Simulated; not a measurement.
## Gap series from Pt(111) / 4.0 Å vacuum / Pt(111)

Wanted: the decay constant and apparent barrier from a series of gaps about Pt(111) / 4.0 Å vacuum / Pt(111).

Calculated with an electronic-structure code; plane-wave DFT, PBE, PAW files; density and current solved under bias between two reservoirs (Landauer), atoms on ideal sites.

**1. The structure**

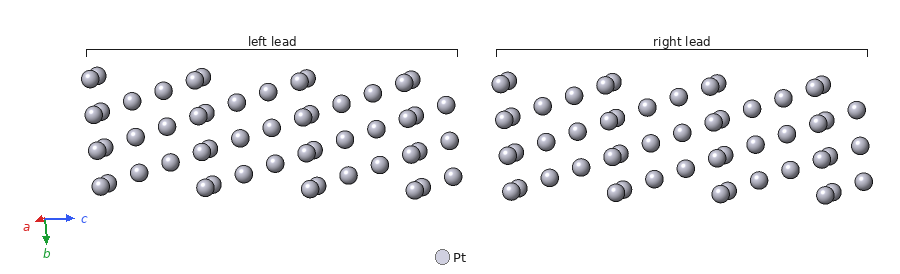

Start, viewed from the side, with the c axis across the page; platinum light grey. 1×3×1 cells are drawn. Some periodic images of atoms are drawn too.

The cell holds 22 atoms: 22 Pt. Its edges and angles: a = 2.773 Å, b = 2.773 Å, c = 63.285 Å, α = 90.0°, β = 90.0°, γ = 120.0°. It derives from Pt. Regions: left lead, 11 atoms (11 Pt); right lead, 11 atoms (11 Pt). Vacuum lies along c.

**2. The sweep at 4.0 Å**

The density is solved on a 8×8 mesh with one point along the slab's normal, since vacuum closes the cell; the transmission takes a finer 18×18 mesh, because tunnelling weighs small parts of the zone. The current is taken at 300 K, and the energy step of 0.036 eV resolves that Fermi function; the density is filled with the wider smearing of 0.1 eV, which the coarser mesh needs. The outer part of each lead acts as a reservoir.

File input.yaml:

```yaml
crystal:
  lattice:
    - [2.7731313745, 0.0, 0.0]
    - [-1.3865656872, 2.4016022183, 0.0]
    - [0.0, 0.0, 63.2850457142]
  atoms:
    - { symbol: Pt, position: [0.0, 0.0, 0.1106106493] }
    - { symbol: Pt, position: [0.3333333333, 0.6666666667, 0.1463892801] }
    - { symbol: Pt, position: [0.6666666667, 0.3333333333, 0.1821679109] }
    - { symbol: Pt, position: [0.0, 0.0, 0.2179465417] }
    - { symbol: Pt, position: [0.3333333333, 0.6666666667, 0.2537251725] }
    - { symbol: Pt, position: [0.6666666667, 0.3333333333, 0.2895038033] }
    - { symbol: Pt, position: [0.0, 0.0, 0.3252824341] }
    - { symbol: Pt, position: [0.3333333333, 0.6666666667, 0.3610610649] }
    - { symbol: Pt, position: [0.6666666667, 0.3333333333, 0.3968396957] }
    - { symbol: Pt, position: [0.0, 0.0, 0.4326183265] }
    - { symbol: Pt, position: [0.3333333333, 0.6666666667, 0.4683969573] }
    - { symbol: Pt, position: [0.0, 0.0, 0.5316030427] }
    - { symbol: Pt, position: [0.3333333333, 0.6666666667, 0.5673816735] }
    - { symbol: Pt, position: [0.6666666667, 0.3333333333, 0.6031603043] }
    - { symbol: Pt, position: [0.0, 0.0, 0.6389389351] }
    - { symbol: Pt, position: [0.3333333333, 0.6666666667, 0.6747175659] }
    - { symbol: Pt, position: [0.6666666667, 0.3333333333, 0.7104961967] }
    - { symbol: Pt, position: [0.0, 0.0, 0.7462748275] }
    - { symbol: Pt, position: [0.3333333333, 0.6666666667, 0.7820534583] }
    - { symbol: Pt, position: [0.6666666667, 0.3333333333, 0.8178320891] }
    - { symbol: Pt, position: [0.0, 0.0, 0.8536107199] }
    - { symbol: Pt, position: [0.3333333333, 0.6666666667, 0.8893893507] }
kpoints:
  mp_grid: { grid: [8, 8, 1] }
hamiltonian:
  xc: pbe
scf:
  occupations: { method: fermi_dirac, width: 0.1 }
  max_iter: 80
output:
  current_voltage:
    leads: [[4, 5], [15, 16]]
    bias: [0.4, 0.8]
    kmesh: [18, 18]
    de: 0.036
    electrode_ends: [10, 11]
  write_potential: true
  write_density: true
  volumetric_format: npy
  elf: true
```

On the command line:

```
$ dft run input.yaml --threads 8 --pin off --max-ram 15360MiB --backend cpu --events-out ev --progress --plain --runs-dir out
```

Numbers of over 12 decimals in the logs are rounded to 6 here.

What it wrote:

```text
Engine: dft, aarch64-unknown-linux-gnu
Pseudopotentials: kind: paw
Pseudopotential: Pt, paw, valence charge 18, recommended cutoff 420 eV (normal), Pt.paw
Functional definition: PBE
  parameter kappa = 0.804
  parameter beta = 0.066725
  exchange = pbe_x(kappa = kappa, mu = beta*pi^2/3)
  correlation = pbe_c(beta = beta)
Crystal: 22 atoms, lattice volume = 421.476 Å³
Basis set: ecut = 420 eV, 8299 PW (Γ)
Bands: 238, of which v1, the nominal top of the filled ones, is band 198 counted from 1 (197 counted from 0)
Symmetry: 12 space group operations
Space group: P-3m1 (ITA 164), of the structure as read, at distance tolerance 7.5e-5 Å
k-points: 10 of 64
Non-local potential: Pt, projectors of the file, l = 0: 3, l = 1: 2, l = 2: 2, l = 3: 1
PAW form: soft (Blöchl's): semilocal exchange-correlation on the pseudo side does not see the compensation charge
PAW one-centre angular grid: Pt, 590 points (default); XC on 64 Gauss nodes
Initial density: superposition of atomic densities (neutral atoms: chi_scale 0, normalization atom), corrected by the library's trained network
Initial wavefunctions: pseudopotential atomic-orbital guess
Functional: x = pbe(κ = 0.804, μ = 0.219515), c = pbe(β = 0.066725)
SCF iter   1: F=—  HF=-275504.328743 eV  |F-HF|=—  |Δ(HF+E_count)|=         —  Δρ=1.83e-2  dr2=6.43e1  ethr=1.77e-3  ⟨swp⟩=7.1  Hψ=9127  notcnv=0  defer=78
preconditioner: auto → LDOS  [metal: Δε(μ)=0.010 eV  Ē_g=8.301 eV  σ=0.100 eV  W_gap=0.02  n_scr=132 (ndim 8)  ℏωp=26.8 eV  f_vac=0.188  D(μ)=39.36/eV (n_scr^D=460)  β→1.0]
SCF iter   2: F=—  HF=-275504.153656 eV  |F-HF|=—  |Δ(HF+E_count)|=   1.75e-1  Δρ=2.56e-3  dr2=2.61e-1  ethr=1.77e-3  ⟨swp⟩=1.4  Hψ=2763  notcnv=0  defer=109
SCF iter   3: F=—  HF=-275504.159815 eV  |F-HF|=—  |Δ(HF+E_count)|=   6.16e-3  Δρ=1.24e-3  dr2=2.00e-2  ethr=6.59e-5  ⟨swp⟩=1.8  Hψ=2330  notcnv=0  defer=120
SCF iter   4: F=—  HF=-275504.160287 eV  |F-HF|=—  |Δ(HF+E_count)|=   4.73e-4  Δρ=7.27e-4  dr2=8.29e-3  ethr=5.06e-6  ⟨swp⟩=2.4  Hψ=3507  notcnv=0  defer=120
SCF iter   5: F=—  HF=-275504.159581 eV  |F-HF|=—  |Δ(HF+E_count)|=   7.06e-4  Δρ=3.02e-4  dr2=1.26e-3  ethr=2.09e-6  ⟨swp⟩=2.1  Hψ=3203  notcnv=0  defer=120
SCF iter   6: F=—  HF=-275504.159500 eV  |F-HF|=—  |Δ(HF+E_count)|=   8.09e-5  Δρ=1.04e-4  dr2=2.33e-4  ethr=3.19e-7  ⟨swp⟩=1.8  Hψ=2803  notcnv=0  defer=120
SCF iter   7: F=—  HF=-275504.159516 eV  |F-HF|=—  |Δ(HF+E_count)|=   1.59e-5  Δρ=4.91e-5  dr2=3.99e-5  ethr=5.88e-8  ⟨swp⟩=1.7  Hψ=2734  notcnv=0  defer=120
SCF iter   8: F=—  HF=-275504.160829 eV  |F-HF|=—  |Δ(HF+E_count)|=   1.31e-3  Δρ=1.97e-5  dr2=6.44e-6  ethr=1.01e-8  ⟨swp⟩=1.8  Hψ=2506  notcnv=0  defer=120
SCF iter   9: F=—  HF=-275504.160829 eV  |F-HF|=—  |Δ(HF+E_count)|=   2.20e-8  Δρ=5.56e-6  dr2=4.83e-7  ethr=1.63e-9  ⟨swp⟩=2.1  Hψ=3252  notcnv=0  defer=120
SCF iter  10: F=-275504.160829 eV  HF=-275504.160829 eV  |F-HF|=5.76e-8  |Δ(HF+E_count)|=   3.99e-8  Δρ=1.56e-6  dr2=6.08e-8  ethr=2.53e-11  ⟨swp⟩=12.1  Hψ=9399  notcnv=0
SCF 1 converged in 10 iterations: F = -275504.160829 eV  dr2 = 6.08e-8
  greatest PAW one-centre occupation: 1.000 electrons in one spin orbital (limit 2), on the Pt atom at site 13 (counted from 0), in its partial waves of l = 0
bias +0 V, iteration  1: dr2 1.40e-1 eV, mean Fermi level 17.1744 eV
bias +0 V, iteration  2: dr2 4.19e-3 eV, mean Fermi level 17.1720 eV
bias +0 V, iteration  3: dr2 2.37e-3 eV, mean Fermi level 17.1757 eV
bias +0 V, iteration  4: dr2 3.08e-4 eV, mean Fermi level 17.1752 eV
bias +0 V, iteration  5: dr2 7.76e-5 eV, mean Fermi level 17.1758 eV
bias +0 V, iteration  6: dr2 9.42e-6 eV, mean Fermi level 17.1756 eV
bias +0 V, iteration  7: dr2 2.76e-6 eV, mean Fermi level 17.1759 eV
bias +0 V, iteration  8: dr2 3.84e-7 eV, mean Fermi level 17.1757 eV
bias +0 V, iteration  9: dr2 6.59e-8 eV, mean Fermi level 17.1757 eV
bias +0.4 V, iteration  1: dr2 1.28e3 eV, mean Fermi level 17.1901 eV
bias +0.4 V, iteration  2: dr2 2.76e2 eV, mean Fermi level 17.1792 eV
bias +0.4 V, iteration  3: dr2 1.78e0 eV, mean Fermi level 17.1748 eV
bias +0.4 V, iteration  4: dr2 1.91e-1 eV, mean Fermi level 17.1765 eV
bias +0.4 V, iteration  5: dr2 7.38e-3 eV, mean Fermi level 17.1768 eV
bias +0.4 V, iteration  6: dr2 5.14e-4 eV, mean Fermi level 17.1765 eV
bias +0.4 V, iteration  7: dr2 3.46e-5 eV, mean Fermi level 17.1765 eV
bias +0.4 V, iteration  8: dr2 1.39e-5 eV, mean Fermi level 17.1763 eV
bias +0.4 V, iteration  9: dr2 5.40e-6 eV, mean Fermi level 17.1765 eV
bias +0.4 V, iteration 10: dr2 6.77e-7 eV, mean Fermi level 17.1764 eV
bias +0.4 V, iteration 11: dr2 5.80e-8 eV, mean Fermi level 17.1764 eV
bias +0.8 V, iteration  1: dr2 1.51e-1 eV, mean Fermi level 17.1784 eV
bias +0.8 V, iteration  2: dr2 4.46e-2 eV, mean Fermi level 17.1771 eV
bias +0.8 V, iteration  3: dr2 8.41e-4 eV, mean Fermi level 17.1774 eV
bias +0.8 V, iteration  4: dr2 8.71e-5 eV, mean Fermi level 17.1772 eV
bias +0.8 V, iteration  5: dr2 1.43e-5 eV, mean Fermi level 17.1773 eV
bias +0.8 V, iteration  6: dr2 2.12e-6 eV, mean Fermi level 17.1772 eV
bias +0.8 V, iteration  7: dr2 8.31e-7 eV, mean Fermi level 17.1772 eV
bias +0.8 V, iteration  8: dr2 1.52e-7 eV, mean Fermi level 17.1772 eV
bias +0.8 V, iteration  9: dr2 1.92e-8 eV, mean Fermi level 17.1772 eV
transmission: 137 of 1369 steps passed
transmission: 275 of 1369 steps passed
[...]
transmission: 1443 of 1443 steps passed
WARN: The output density's exchange-correlation potential varies sharply where the density is thin. Do not read a vacuum level from v_tot or v_xc, or from such a field of the output density. On a cell that repeats whose density bears no net charge and no dipole along the vacuum's axis use v_es (v_loc + v_h of the components); under efield.dipole_correction with no amplitude use v_es + v_field, which holds any externa [...]
SCF converged after 10 iterations
Free energy (F): -275504.160829 eV
Harris-Foulkes:  -275504.160829 eV  (|F-HF|=5.76e-8)
Internal energy: -275502.852678 eV  (E = F + TS)
E sigma→0 (E₀):  -275503.506753 eV
Entropy (-TS):   -1.308150 eV (-59.461 meV/atom)
Fermi energy:    17.170416 eV
--- Per-component energies (eV) ---
  E_band       = -5241.068411
  E_kinetic    = 14033.020239
  E_local      = -712878.066867  (includes V_loc(G=0)·N_el)
  E_nonlocal   = 4396.811430
  E_hartree    = 351109.335021
  E_xc         = -5760.774400
  E_vxc        = -6664.554081  (∫ρ·V_xc dr)
  E_paw        = -207988.271848  (= ΣΔE_a)
  E_vpaw       = -6347.060699  (= ΣTr[D̂ρ^β])
  E_aug_tail   = 0.004453  (compensation charges beyond the density's cutoff)
  E_ewald      = 281585.089293
  E_smearing   = -1.308150  (= −TS)
  E_closure    = -0.000000  (closes the sum)
  Σ components = -275504.160829   (vs F -275504.160829, Δ=0.00e0)
--- Band table (eV; the first three rows and the last of 10) ---
  k-point 0: bands = [... 194 lower, 15.9466, 15.9486, 15.9486, 16.1463, 16.2570, 16.2570, 16.2592, 16.2592, ... 36 higher]
  k-point 1: bands = [... 194 lower, 15.8261, 15.9617, 16.0103, 16.0125, 16.1109, 16.2916, 16.2924, 16.2952, ... 36 higher]
  k-point 2: bands = [... 194 lower, 16.1492, 16.2167, 16.2190, 16.2904, 16.3790, 16.3819, 16.6618, 16.6656, ... 36 higher]
  k-point 9: bands = [... 194 lower, 17.2064, 17.2067, 17.2229, 17.2262, 21.0963, 21.0970, 21.0987, 21.1005, ... 36 higher]
--- Current–voltage curve ---
  leads      : [4, 5] from 7.00 to 29.64 and [15, 16] from 33.64 to 56.29 Å, reservoirs outside 21.41 and 41.88
  electrodes : end at 29.64 and 33.64 Å
  density    : 251 bands, filled at a thermal energy of 1.000e-1 eV; current at 300 K
  bias (V)   current (A)   every other point   every other energy   edges, levels   drop (V)   electrons moved   misfit (meV)   iterations
        +0      0.0000e0            0.0000e0             0.0000e0        0.0000e0     +0.000            0.00e0           27.6   9
      +0.4     7.2813e-6           7.0454e-6            7.2706e-6       3.1397e-8     +0.375           7.06e-3           28.5   11
      +0.8     1.3988e-5           1.3423e-5            1.3986e-5       5.0027e-9     +0.753           1.42e-2           29.4   9
  At 0 V the conductance is 1.9775e-5 S, 2.9692e14 S/m².
```

It took 4.7 min on 8 threads of Arm Neoverse V1, shared host; peak memory 5.5 GiB; 31 min of CPU time.

The column dr2 measures how far the density is from self-consistency, as an energy; F and HF (Harris–Foulkes) agree once it is small.

This step gave:

```yaml
free_energy: -275504.1608 eV
energy_at_zero_smearing: -275503.5068 eV
fermi_energy: 17.17 eV
conductance_at_0_v: 2.97e14 S/m²
conductance_at_0_v_per_cell: 0.2552 G₀
current_at_0p4_v: 7.28e-6 A
voltage_drop_at_0p4_v: 0.3747 V
current_at_0p8_v: 1.40e-5 A
voltage_drop_at_0p8_v: 0.7525 V
cell_area: 6.660 Å²
i_v_at_the_lowest_positive_bias_per_cell: 0.2349 G₀
```

Cell area 6.660 Å². Table of current through one cell, I by bias:

```csv
bias (V),"current through one cell, I (μA)"
0.000,0
0.400,7.28
0.800,14.0
```

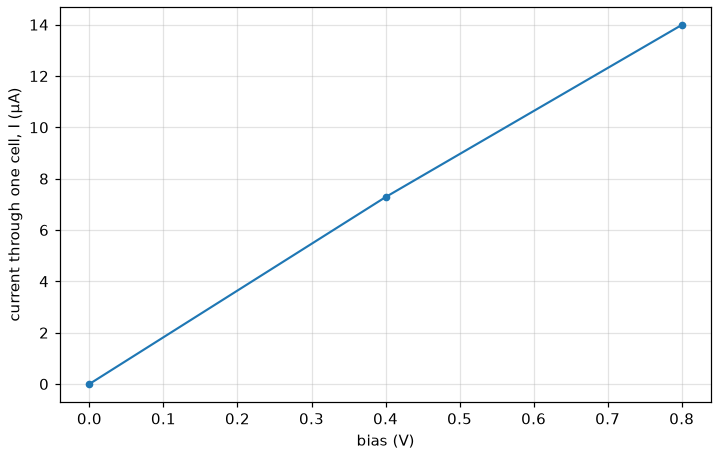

Current through one cell, I, plotted against bias.

Curves for up to five of the biases; the window between the two Fermi levels is ±V/2. The transmission per spin, zone mean by energy, zero at the mean Fermi level; read off at these points:

| energy (eV) | 0 V | 0.4 V | 0.8 V |
| --- | --- | --- | --- |
| -0.684 | - | - | 0.346 |
| -0.612 | - | - | 0.339 |
| -0.540 | - | - | 0.336 |
| -0.432 | - | 0.325 | 0.321 |
| -0.360 | - | 0.346 | 0.253 |
| -0.288 | 0.369 | 0.328 | 0.262 |
| -0.216 | 0.343 | 0.301 | 0.242 |
| -0.108 | 0.303 | 0.271 | 0.230 |
| -0.036 | 0.275 | 0.235 | 0.223 |
| 0.000 | 0.245 | 0.227 | 0.229 |
| 0.036 | 0.239 | 0.228 | 0.220 |
| 0.108 | 0.237 | 0.197 | 0.212 |
| 0.216 | 0.183 | 0.186 | 0.212 |
| 0.288 | 0.173 | 0.196 | 0.194 |
| 0.360 | - | 0.180 | 0.192 |
| 0.432 | - | 0.178 | 0.191 |
| 0.540 | - | - | 0.178 |
| 0.612 | - | - | 0.170 |
| 0.684 | - | - | 0.162 |

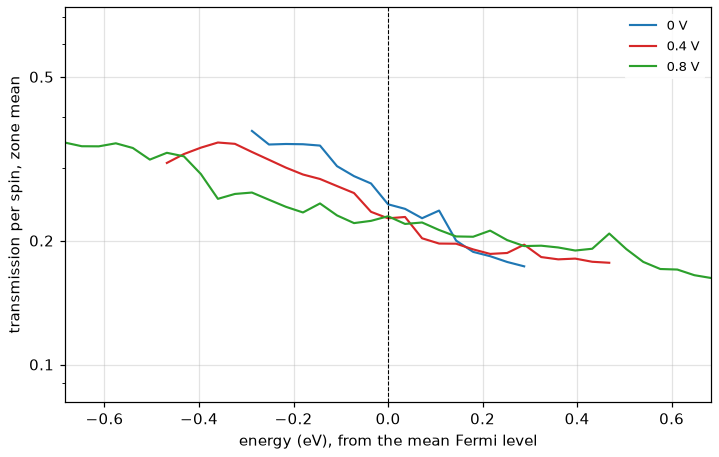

Transmission per spin, zone mean against energy.

The open channels of the leads at 0 V, zone mean by energy, zero at the Fermi level:

| energy (eV) | channels left | channels right |
| --- | --- | --- |
| -0.288 | 1.84 | 1.84 |
| -0.252 | 1.97 | 1.97 |
| -0.216 | 2.06 | 2.06 |
| -0.180 | 2.08 | 2.08 |
| -0.144 | 2.04 | 2.04 |
| -0.108 | 1.93 | 1.93 |
| -0.072 | 1.90 | 1.90 |
| -0.036 | 1.95 | 1.95 |
| 0.000 | 1.86 | 1.86 |
| 0.036 | 1.79 | 1.79 |
| 0.072 | 1.72 | 1.72 |
| 0.108 | 1.60 | 1.60 |
| 0.144 | 1.44 | 1.44 |
| 0.180 | 1.23 | 1.23 |
| 0.216 | 1.16 | 1.16 |
| 0.252 | 1.21 | 1.21 |
| 0.288 | 1.05 | 1.05 |

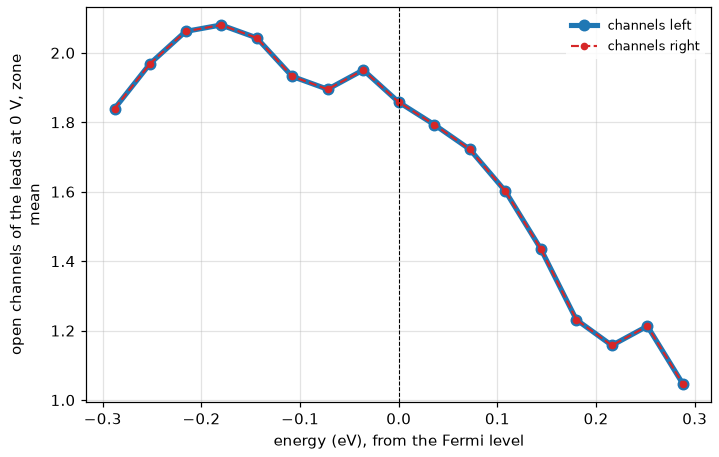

Open channels of the leads at 0 V, zone mean, plotted against energy.

Table of Hartree potential energy less that at 0 V, planar mean by z:

```
z (Å)  0.4 V (eV)  0.8 V (eV)
    0    -0.00249    -0.00104
    5       0.179       0.360
   10       0.199       0.399
   15       0.191       0.384
   20       0.186       0.373
   25       0.194       0.390
   30       0.186       0.371
   35      -0.178      -0.362
   40      -0.189      -0.381
   45      -0.196      -0.394
   50      -0.196      -0.392
   55      -0.198      -0.397
   60      -0.124      -0.243
```

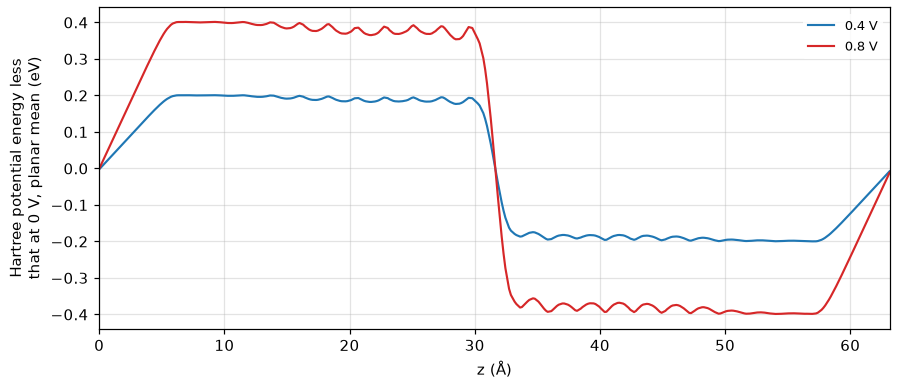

Hartree potential energy less that at 0 V, planar mean, plotted against z.

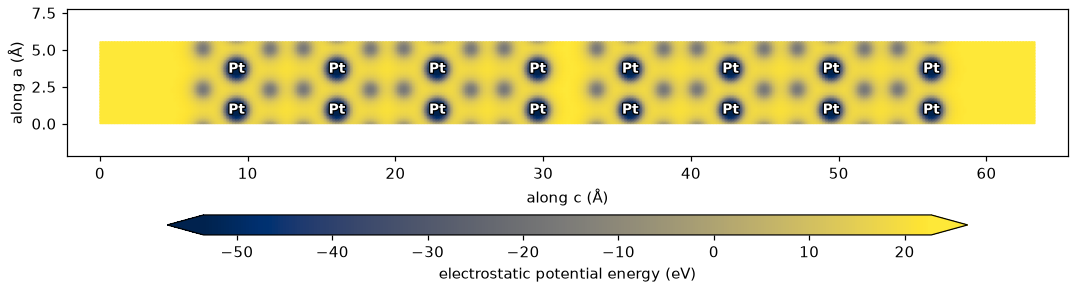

Electrostatic potential energy in the ca plane at fractional y = 0.667, with atoms of Pt within 0.2 Å of it. With pseudopotentials it is smooth inside the atoms' cores, unlike the true potential.

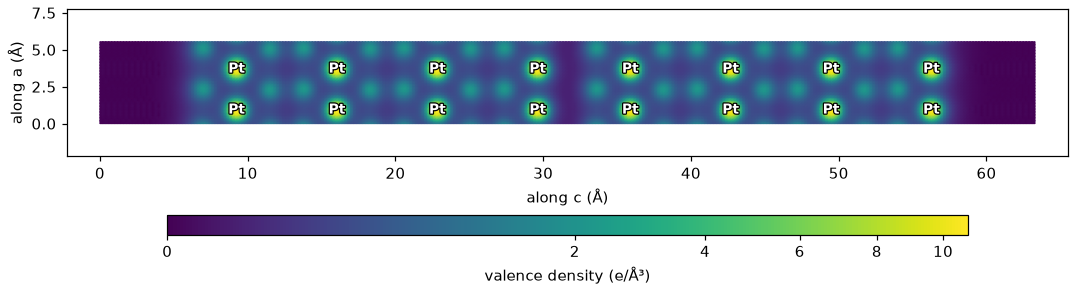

Valence density in the ca plane at fractional y = 0.667, with atoms of Pt within 0.2 Å of it. It is the smooth field of the valence electrons, not physical close to the nuclei. The colour scale is stretched toward low values.

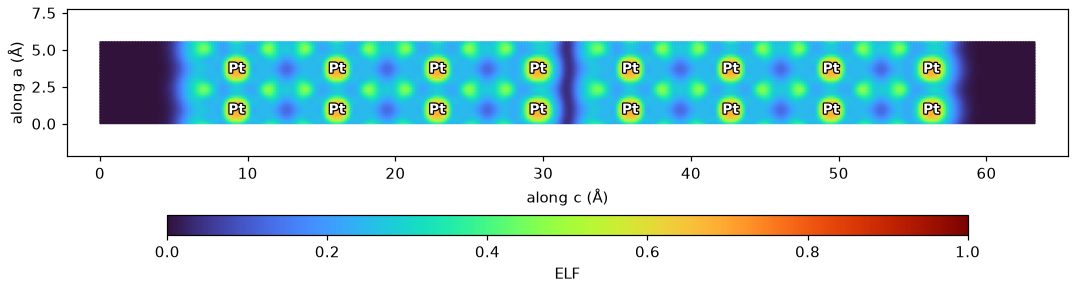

ELF in the ca plane at fractional y = 0.667, with atoms of Pt within 0.2 Å of it. It is the smooth field of the valence electrons, not physical close to the nuclei.

I/V at 0.4 V is 0.2349 G0 per cell.

By hand: at 0.8 V the transmission averages 0.225 per spin between −V/2 and V/2, so I ≈ G0 T V = 7.748×10⁻⁵ S × 0.225 × 0.8 V = 1.4e-5 A, against 1.4e-5 A from the program's sum.

(Continued in part 2 of 2.)

[Logs are printed without paths, hosts, clocks, repeated set-up lines and the standing remarks that a program may print on its own settings, such as how far it seeks lower states.]

[Hosts, paths, dates, database ids (printed as entryN), source tags and the programs' standing remarks are cut or masked in the printed files.]
